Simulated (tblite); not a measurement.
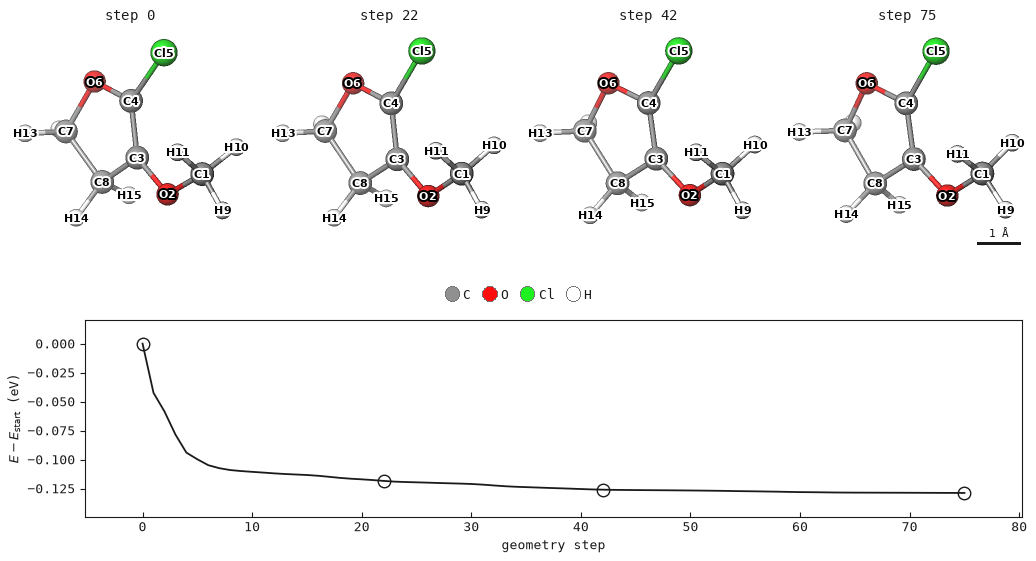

Frames of a relaxation of C5H7ClO2, marked on the history of the run. The picture is a ball-and-stick view, seen from a free direction.

Theory: GFN2-xTB geometry optimisation, gas phase (tblite 0.8.0). 

Describe the path.

Answer. The largest move after the best rigid fit is that of an H atom, 0.42 Å. Largest moves by element: H 0.42 Å, O 0.24 Å, Cl 0.14 Å, C 0.13 Å. Near-neighbour distances that change, for instance: C–C 1.479 → 1.512 Å, C–C 1.354 → 1.334 Å, C–C 1.518 → 1.537 Å, C–O 1.390 → 1.378 Å. Among the angles between lasting bonds that change: Cl–C–O 118.6° → 113.1°, C–C–Cl 127.7° → 132.7°, C–O–C 104.2° → 107.8°. Groups turn about C–C by about 25°, C–O by about 20°. The energy falls by 0.129 eV in 75 geometry steps. Cost: 0.47 s on 1 thread of Arm Neoverse V1, with other jobs on the host. From step 0 to 22: an H atom moves most (0.15 Å), energy −0.118 eV. From step 22 to 42: an H atom moves most (0.20 Å), energy −0.008 eV. From step 42 to 75: H atoms move most (0.13 Å), energy −0.003 eV.
